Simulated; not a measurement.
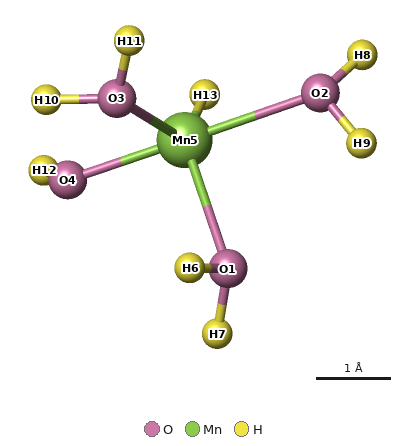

**Figure 1.** The input geometry (ball-and-stick view, seen at an oblique angle; atoms are numbered from 1 in the order of the input). Sticks mark near contacts.

## Geometry relaxation, with input and output: MnH8O4 (charge +1)

MnH8O4, charge +1, multiplicity 5, computed with UHF/STO-3G.

Figures and captions count atoms from 1; the log counts them from 0 in places.

### The input
```yaml
crystal:
  periodic: [false, false, false]
  atoms:
    - { symbol: O, position_ang: [0.30591454, -0.5480096, 1.69745197] }
    - { symbol: O, position_ang: [-0.78136809, -1.76869329, -0.54884052] }
    - { symbol: O, position_ang: [1.77651133, -0.07975939, -0.71512508] }
    - { symbol: O, position_ang: [0.04672227, 1.92276309, -0.0405814] }
    - { symbol: Mn, position_ang: [-0.34409896, 0.22098243, -0.27147171] }
    - { symbol: H, position_ang: [1.28584927, -0.53110676, 1.71969053] }
    - { symbol: H, position_ang: [0.02686594, -0.05555944, 2.49659504] }
    - { symbol: H, position_ang: [-1.57198791, -2.04610484, -1.05325407] }
    - { symbol: H, position_ang: [-0.7467235, -2.31769962, 0.26219037] }
    - { symbol: H, position_ang: [2.1280622, 0.82395734, -0.86549159] }
    - { symbol: H, position_ang: [2.18296236, -0.65375079, -1.39462498] }
    - { symbol: H, position_ang: [-0.5514413, 2.63630835, -0.33649245] }
    - { symbol: H, position_ang: [-1.67540815, 0.59274253, -1.0292361] }
magnetization:
  spin_polarized: true
  initial_magnetization: 4
total_charge: 1
basis:
  gaussian: { orbitals: STO-3G }
hamiltonian:
  xc: hf
relax:
  f_tol: 0.004
  max_steps: 150
```

Run as:
```bash
dft run input.yaml --threads 4 --pin off --max-ram 10240MiB --backend cpu --events-out ev --progress --plain --runs-dir out
```

### Output
```
The last accepted step is kept in [file] (removed where the run ends without a failure and the disk answers)
Engine: dft, aarch64-unknown-linux-gnu
Functional definition: HF
  exchange = exact_x
  correlation = 0
697 factors; integrals over basis functions are off by at most 1.8e-4 eV
mean field evaluation 1: about -39109.5258 eV, gradient 3.7e1 eV
mean field evaluation 2: about -39109.8124 eV, gradient 3.7e1 eV
mean field evaluation 4: about -39120.5624 eV, gradient 5.2e0 eV
mean field evaluation 8: about -39121.0218 eV, gradient 2.3e-1 eV
mean field evaluation 16: about -39120.2793 eV, gradient 3.4e0 eV
mean field evaluation 32: about -39118.8589 eV, gradient 1.3e0 eV
mean field -39121.02585904 eV, -1437.6711831361 hartree, gradient 5.0e-5 eV, S^2 6.075843; 1 other end points of the search recorded, 0 dependent functions left out
the calculation of the forces begins
reference -39121.02585904 eV, -1437.6711831361 hartree; 34, 30 occupied and 12, 16 virtual orbitals, 697 factors
relax step   1: F+E_penalty+E_count = -39121.02585904 eV  Δ(F+E_penalty+E_count) = +0.000e0 eV  max|allowed force component| = 2.082e0 eV/Å  Δτ_max = 0.0000 Å  (109 SCF iters, accepted)
these checks for a lower state are left out or cut short: starts, cluster_reference, orbital_swaps, neighbouring_geometries, increment
698 factors; integrals over basis functions are off by at most 2.3e-4 eV
mean field -39121.56138075 eV, -1437.6908631957 hartree, gradient 1.4e-5 eV, S^2 6.051290; 0 other end points of the search recorded, 0 dependent functions left out
[... from here on the field's lines of each further geometry are left out, up to the last ...]
relax step   2: F+E_penalty+E_count = -39121.56138075 eV  Δ(F+E_penalty+E_count) = -5.355e-1 eV  max|allowed force component| = 1.128e0 eV/Å  Δτ_max = 0.1927 Å  (46 SCF iters, accepted)
relax step   3: F+E_penalty+E_count = -39121.67930575 eV  Δ(F+E_penalty+E_count) = -1.179e-1 eV  max|allowed force component| = 5.533e-1 eV/Å  Δτ_max = 0.1361 Å  (50 SCF iters, accepted)
relax step   4: F+E_penalty+E_count = -39121.70648628 eV  Δ(F+E_penalty+E_count) = -2.718e-2 eV  max|allowed force component| = 2.384e-1 eV/Å  Δτ_max = 0.0971 Å  (39 SCF iters, accepted)
relax step   5: F+E_penalty+E_count = -39121.71237972 eV  Δ(F+E_penalty+E_count) = -5.893e-3 eV  max|allowed force component| = 2.535e-1 eV/Å  Δτ_max = 0.1120 Å  (48 SCF iters, accepted)
relax step   6: F+E_penalty+E_count = -39121.71909880 eV  Δ(F+E_penalty+E_count) = -6.719e-3 eV  max|allowed force component| = 6.743e-2 eV/Å  Δτ_max = 0.0420 Å  (39 SCF iters, accepted)
relax step   7: F+E_penalty+E_count = -39121.72497971 eV  Δ(F+E_penalty+E_count) = -5.881e-3 eV  max|allowed force component| = 4.033e-1 eV/Å  Δτ_max = 0.2000 Å  (45 SCF iters, accepted)
relax step   8: F+E_penalty+E_count = -39121.71390194 eV  Δ(F+E_penalty+E_count) = +1.108e-2 eV  max|allowed force component| = 8.481e-1 eV/Å  Δτ_max = 0.1349 Å  (47 SCF iters, rejected (line search))
relax step   9: F+E_penalty+E_count = -39121.73365586 eV  Δ(F+E_penalty+E_count) = -8.676e-3 eV  max|allowed force component| = 1.915e-1 eV/Å  Δτ_max = 0.0671 Å  (39 SCF iters, accepted)
relax step  10: F+E_penalty+E_count = -39121.73873643 eV  Δ(F+E_penalty+E_count) = -5.081e-3 eV  max|allowed force component| = 3.327e-1 eV/Å  Δτ_max = 0.0965 Å  (40 SCF iters, accepted)
relax step  11: F+E_penalty+E_count = -39121.74051807 eV  Δ(F+E_penalty+E_count) = -1.782e-3 eV  max|allowed force component| = 2.298e-1 eV/Å  Δτ_max = 0.1500 Å  (46 SCF iters, accepted)
relax step  12: F+E_penalty+E_count = -39121.73073440 eV  Δ(F+E_penalty+E_count) = +9.784e-3 eV  max|allowed force component| = 4.894e-1 eV/Å  Δτ_max = 0.1040 Å  (48 SCF iters, rejected (line search))
relax step  13: F+E_penalty+E_count = -39121.74537911 eV  Δ(F+E_penalty+E_count) = -4.861e-3 eV  max|allowed force component| = 9.707e-2 eV/Å  Δτ_max = 0.0520 Å  (38 SCF iters, accepted)
relax step  14: F+E_penalty+E_count = -39121.74620757 eV  Δ(F+E_penalty+E_count) = -8.285e-4 eV  max|allowed force component| = 6.550e-2 eV/Å  Δτ_max = 0.0364 Å  (40 SCF iters, accepted)
relax step  15: F+E_penalty+E_count = -39121.74628801 eV  Δ(F+E_penalty+E_count) = -8.044e-5 eV  max|allowed force component| = 2.904e-2 eV/Å  Δτ_max = 0.0149 Å  (42 SCF iters, accepted)
relax step  16: F+E_penalty+E_count = -39121.74585112 eV  Δ(F+E_penalty+E_count) = +4.369e-4 eV  max|allowed force component| = 7.626e-2 eV/Å  Δτ_max = 0.0235 Å  (40 SCF iters, rejected (line search))
relax step  17: F+E_penalty+E_count = -39121.74656454 eV  Δ(F+E_penalty+E_count) = -2.765e-4 eV  max|allowed force component| = 5.905e-3 eV/Å  Δτ_max = 0.0080 Å  (41 SCF iters, accepted)
relax step  18: F+E_penalty+E_count = -39121.74658707 eV  Δ(F+E_penalty+E_count) = -2.254e-5 eV  max|allowed force component| = 8.732e-3 eV/Å  Δτ_max = 0.0082 Å  (41 SCF iters, accepted)
relax step  19: F+E_penalty+E_count = -39121.74661066 eV  Δ(F+E_penalty+E_count) = -2.359e-5 eV  max|allowed force component| = 6.039e-3 eV/Å  Δτ_max = 0.0062 Å  (41 SCF iters, accepted)
relax step  20: F+E_penalty+E_count = -39121.74662376 eV  Δ(F+E_penalty+E_count) = -1.310e-5 eV  max|allowed force component| = 4.362e-3 eV/Å  Δτ_max = 0.0068 Å  (42 SCF iters, accepted)
the calculation of the forces begins
reference -39121.74663067 eV, -1437.6976710050 hartree; 34, 30 occupied and 12, 16 virtual orbitals, 699 factors
relax step  21: F+E_penalty+E_count = -39121.74663067 eV  Δ(F+E_penalty+E_count) = -6.918e-6 eV  max|allowed force component| = 3.261e-3 eV/Å  Δτ_max = 0.0052 Å  (41 SCF iters, accepted)
```

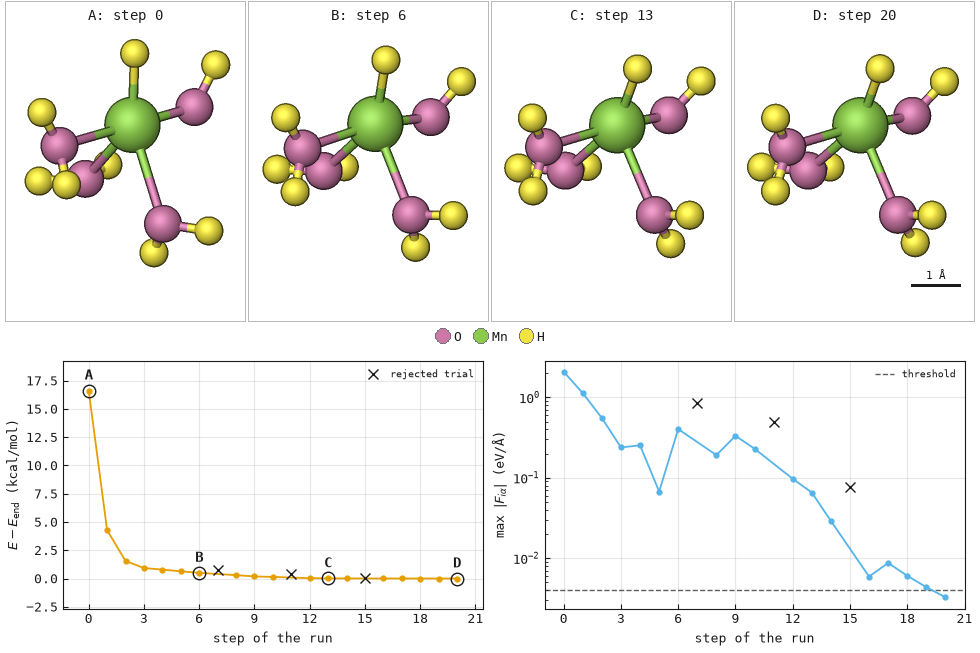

**Figure 2.** Frames of the relaxation (ball-and-stick view, seen at a tilt) above the curves, on which the letters mark them (the first geometry is step 0 here and step 1 in the log).

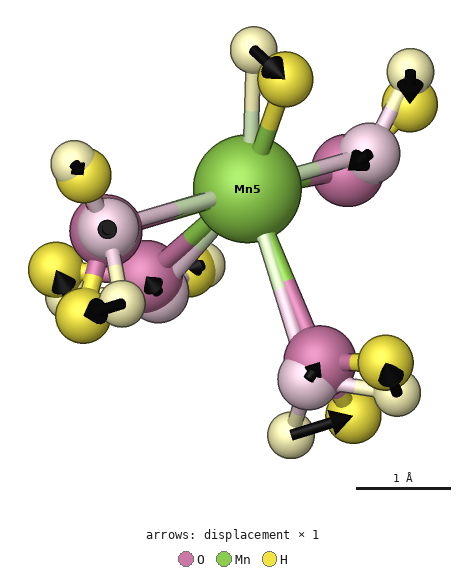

**Figure 3.** Start (faint) and end (solid) with the displacements as black arrows, at true length (ball-and-stick view, seen at a tilt). The two geometries are laid on each other by the best rigid fit. The largest move after the best rigid fit is that of H6, 0.70 Å. By element the largest moves are H 0.70 Å, O 0.35 Å, Mn 0.05 Å. Distances before and after: O3–Mn5 2.187 → 2.002 Å, O1–Mn5 2.211 → 2.078 Å, O2–Mn5 2.056 → 1.954 Å, O4–Mn5 1.761 → 1.701 Å. Among the angles that change: O1–Mn5–H13 139.3° → 113.1°, O3–Mn5–H13 138.9° → 156.9°, O2–Mn5–O4 179.4° → 165.4°. Over 20 geometry steps the energy falls by 16.6 kcal/mol. The largest force component goes from 2.1 to 0.0033 eV/Å. The line search rejected the trial steps at points 7, 11, 15 (counted from 0) and went back. (Atoms are counted from 1 in the order of the input.)

```
699 factors; integrals over basis functions are off by at most 2.9e-4 eV
mean field -39121.74663067 eV, -1437.6976710050 hartree, gradient 2.6e-5 eV, S^2 6.043989; 1 other end points of the search recorded, 0 dependent functions left out
the calculation of the forces begins
reference -39121.74663067 eV, -1437.6976710050 hartree; 34, 30 occupied and 12, 16 virtual orbitals, 699 factors
Total energy: -39121.74663067 eV, -1437.6976710050 hartree
Atom 0 at     0.199233    -0.349743     1.638250 Å, force     0.000416     0.001812     0.000507 eV/Å
Atom 1 at    -0.597784    -1.674989    -0.624435 Å, force     0.000744     0.001312     0.000186 eV/Å
Atom 2 at     1.580138    -0.194420    -0.849013 Å, force     0.000272    -0.002249    -0.001211 eV/Å
Atom 3 at     0.365528     1.786139    -0.138638 Å, force     0.001365     0.002106     0.001308 eV/Å
Atom 4 at    -0.296913     0.227235    -0.295745 Å, force     0.002065    -0.003262     0.001710 eV/Å
Atom 5 at     1.012394     0.032817     2.029515 Å, force    -0.002348    -0.001027    -0.000769 eV/Å
Atom 6 at    -0.478525    -0.227699     2.335652 Å, force     0.001734    -0.000199    -0.001330 eV/Å
Atom 7 at    -1.468418    -1.981526    -0.941292 Å, force     0.000029     0.000026     0.000488 eV/Å
Atom 8 at    -0.224858    -2.402962    -0.089934 Å, force    -0.000243    -0.000153    -0.000327 eV/Å
Atom 9 at     2.106970     0.630005    -0.880284 Å, force    -0.001037     0.002090     0.000828 eV/Å
Atom 10 at     1.883815    -0.748007    -1.596316 Å, force    -0.000294    -0.000912     0.000032 eV/Å
Atom 11 at    -0.161039     2.597662    -0.182553 Å, force    -0.000948    -0.000570    -0.000471 eV/Å
Atom 12 at    -1.838681     0.501559    -0.484397 Å, force    -0.001756     0.001027    -0.000951 eV/Å
Dipole moment:     0.423122    -1.090362     0.185049 e Å
```

### Trajectory as extended XYZ (Å, eV, eV/Å), 8 of the 21 frames kept, from step=1 to step=21
```
13
Properties=species:S:1:pos:R:3:forces:R:3 step=1 energy=-39121.02586
O     0.3059   -0.5480    1.6975   -0.3523   0.5565  -1.7862
O    -0.7814   -1.7687   -0.5488    0.9078   1.3110   0.6423
O     1.7765   -0.0798   -0.7151   -1.6992   0.4777   0.6849
O     0.0467    1.9228   -0.0406    0.5203  -2.0824   0.2427
Mn   -0.3441    0.2210   -0.2715    0.2539   1.3209   0.0559
H     1.2858   -0.5311    1.7197    0.0859  -0.0325   0.3715
H     0.0269   -0.0556    2.4966    0.0442   0.0997   0.1333
H    -1.5720   -2.0461   -1.0533   -0.0181   0.0584   0.0859
H    -0.7467   -2.3177    0.2622   -0.1869  -0.2546  -0.2343
H     2.1281    0.8240   -0.8655    0.2807  -0.1635  -0.1072
H     2.1830   -0.6538   -1.3946    0.0303   0.0182  -0.2051
H    -0.5514    2.6363   -0.3365    0.0928  -0.6279   0.0777
H    -1.6754    0.5927   -1.0292    0.0407  -0.6816   0.0385
13
Properties=species:S:1:pos:R:3:forces:R:3 step=4 energy=-39121.70649
O     0.2223   -0.3934    1.6168   -0.0281   0.1220   0.1952
O    -0.6242   -1.6964   -0.5242   -0.0430  -0.1481   0.1681
O     1.5774   -0.1363   -0.7834    0.1270  -0.0668  -0.2280
O     0.1950    1.7978    0.0768   -0.2384  -0.0206  -0.0974
Mn   -0.3573    0.2227   -0.2553    0.0555   0.0447  -0.0126
H     1.1864   -0.4364    1.7850    0.0296  -0.0244   0.0116
H    -0.1235    0.1109    2.3865    0.0053  -0.0921  -0.1845
H    -1.3779   -1.9958   -1.0689    0.0282   0.0037   0.0097
H    -0.5273   -2.3568    0.1941   -0.0032   0.1155  -0.1681
H     2.0794    0.7040   -0.8306    0.0180  -0.0539   0.0018
H     1.9070   -0.6884   -1.5274   -0.1151   0.1502   0.2103
H    -0.3579    2.5650   -0.1451    0.1706  -0.0155   0.0755
H    -1.7175    0.4993   -1.0036   -0.0063  -0.0147   0.0184
13
Properties=species:S:1:pos:R:3:forces:R:3 step=7 energy=-39121.72498
O     0.1944   -0.3702    1.6341   -0.0317  -0.0096  -0.1860
O    -0.6037   -1.6835   -0.5754   -0.0306  -0.0452  -0.0228
O     1.5743   -0.1704   -0.8265   -0.0815  -0.0155  -0.0637
O     0.2764    1.7846   -0.0255   -0.0468   0.1875  -0.0225
Mn   -0.3468    0.2356   -0.2891    0.4033  -0.2410   0.1932
H     1.1225   -0.2154    1.9084   -0.0072   0.0263   0.0245
H    -0.3335   -0.0054    2.3741   -0.0163   0.0041   0.0419
H    -1.4119   -2.0073   -1.0156   -0.0331   0.0051  -0.0106
H    -0.3232   -2.3918    0.0381   -0.0041   0.1016  -0.0145
H     2.1048    0.6486   -0.8890    0.0129   0.1011   0.0757
H     1.8949   -0.7462   -1.5510   -0.0813  -0.0409   0.0309
H    -0.2468    2.5959   -0.1128    0.0609  -0.0480  -0.0152
H    -1.8195    0.5216   -0.7490   -0.1446  -0.0255  -0.0308
13
Properties=species:S:1:pos:R:3:forces:R:3 step=10 energy=-39121.73874
O     0.1967   -0.3733    1.6274    0.0502   0.1662   0.3327
O    -0.5961   -1.6801   -0.6123   -0.0554  -0.0970   0.0155
O     1.5789   -0.1745   -0.8260   -0.0045   0.0281  -0.0070
O     0.3224    1.7905   -0.0956   -0.0496   0.0767  -0.0435
Mn   -0.3181    0.2299   -0.2934   -0.1001  -0.0313  -0.0355
H     1.0961   -0.1454    1.9580   -0.2942  -0.0530  -0.0853
H    -0.4020   -0.0963    2.3598    0.2220  -0.1041  -0.2529
H    -1.4395   -1.9912   -0.9971    0.0872   0.0458   0.0465
H    -0.2986   -2.3822    0.0009   -0.0286   0.0547  -0.0619
H     2.0961    0.6560   -0.8622   -0.0012  -0.0077   0.0080
H     1.9051   -0.7360   -1.5583   -0.0296  -0.0025   0.0131
H    -0.2065    2.5975   -0.1900    0.0472  -0.0545   0.0283
H    -1.8525    0.5011   -0.5903    0.1565  -0.0215   0.0420
13
Properties=species:S:1:pos:R:3:forces:R:3 step=12 energy=-39121.73073 accepted=F
O     0.2297   -0.3741    1.6300   -0.2107   0.0464  -0.0481
O    -0.6083   -1.6925   -0.6132    0.0925   0.1831   0.0936
O     1.5755   -0.1845   -0.8199   -0.0154   0.1065   0.0341
O     0.3731    1.7971   -0.1647    0.0050  -0.4894   0.0635
Mn   -0.3014    0.2225   -0.2826    0.1210   0.2019  -0.1730
H     1.0483   -0.0111    2.0254    0.0730   0.0250   0.0142
H    -0.4546   -0.2204    2.3139    0.0424  -0.0282   0.1170
H    -1.4593   -1.9983   -0.9773   -0.0932   0.0136  -0.0440
H    -0.2807   -2.4153   -0.0429    0.0378   0.0143   0.0038
H     2.0432    0.6749   -0.8681    0.0635  -0.0323  -0.0126
H     1.8961   -0.7265   -1.5668    0.0462  -0.0412  -0.0710
H    -0.1490    2.6107   -0.1971   -0.1017   0.0383  -0.0289
H    -1.8309    0.5137   -0.5159   -0.0603  -0.0380   0.0512
13
Properties=species:S:1:pos:R:3:forces:R:3 step=15 energy=-39121.74629
O     0.1998   -0.3543    1.6364   -0.0143   0.0075   0.0015
O    -0.5990   -1.6747   -0.6251    0.0227   0.0014   0.0010
O     1.5811   -0.1889   -0.8427   -0.0093   0.0066   0.0033
O     0.3649    1.7889   -0.1470   -0.0240  -0.0231   0.0023
Mn   -0.2981    0.2278   -0.2959   -0.0039  -0.0189  -0.0061
H     1.0253    0.0035    2.0247    0.0101   0.0038  -0.0052
H    -0.4707   -0.2139    2.3373   -0.0028  -0.0034  -0.0009
H    -1.4657   -1.9797   -0.9539   -0.0097   0.0056  -0.0007
H    -0.2406   -2.3998   -0.0770    0.0063  -0.0072   0.0028
H     2.0970    0.6422   -0.8815    0.0070  -0.0018   0.0016
H     1.8939   -0.7479   -1.5821   -0.0001  -0.0042  -0.0061
H    -0.1636    2.5993   -0.1896   -0.0008   0.0046  -0.0003
H    -1.8425    0.4936   -0.4827    0.0189   0.0290   0.0067
13
Properties=species:S:1:pos:R:3:forces:R:3 step=18 energy=-39121.74659
O     0.1976   -0.3516    1.6372    0.0005  -0.0036   0.0027
O    -0.5954   -1.6750   -0.6272   -0.0014  -0.0016   0.0050
O     1.5802   -0.1918   -0.8469    0.0025   0.0011  -0.0002
O     0.3635    1.7874   -0.1406    0.0042   0.0014  -0.0013
Mn   -0.2970    0.2275   -0.2958   -0.0087   0.0024  -0.0048
H     1.0181    0.0158    2.0274    0.0029   0.0027  -0.0018
H    -0.4769   -0.2169    2.3352   -0.0036  -0.0006   0.0050
H    -1.4661   -1.9801   -0.9453   -0.0029   0.0000  -0.0033
H    -0.2291   -2.4009   -0.0854    0.0021  -0.0007  -0.0003
H     2.1041    0.6343   -0.8833    0.0015  -0.0028   0.0000
H     1.8871   -0.7510   -1.5886    0.0016   0.0020  -0.0015
H    -0.1644    2.5981   -0.1854   -0.0020   0.0008   0.0009
H    -1.8398    0.5003   -0.4803    0.0034  -0.0012  -0.0005
13
Properties=species:S:1:pos:R:3:forces:R:3 step=21 energy=-39121.74663
O     0.1992   -0.3497    1.6382    0.0004   0.0018   0.0005
O    -0.5978   -1.6750   -0.6244    0.0007   0.0013   0.0002
O     1.5801   -0.1944   -0.8490    0.0003  -0.0022  -0.0012
O     0.3655    1.7861   -0.1386    0.0014   0.0021   0.0013
Mn   -0.2969    0.2272   -0.2957    0.0021  -0.0033   0.0017
H     1.0124    0.0328    2.0295   -0.0023  -0.0010  -0.0008
H    -0.4785   -0.2277    2.3357    0.0017  -0.0002  -0.0013
H    -1.4684   -1.9815   -0.9413    0.0000   0.0000   0.0005
H    -0.2249   -2.4030   -0.0899   -0.0002  -0.0002  -0.0003
H     2.1070    0.6300   -0.8803   -0.0010   0.0021   0.0008
H     1.8838   -0.7480   -1.5963   -0.0003  -0.0009   0.0000
H    -0.1610    2.5977   -0.1826   -0.0009  -0.0006  -0.0005
H    -1.8387    0.5016   -0.4844   -0.0018   0.0010  -0.0010
```

### Key numbers

- outcome: converged
- total energy: −39121.7466 eV
- ⟨S²⟩: 6.044
- SCF solution under orbital rotations: stable
- largest force (length of the vector) at the end: 0.004 eV/Å
- hardware: 4 threads of Arm Neoverse N1, 98 GiB of memory available, shared host
- wall time: 24 s (CPU time 80 s)
- peak memory: 0.14 GiB
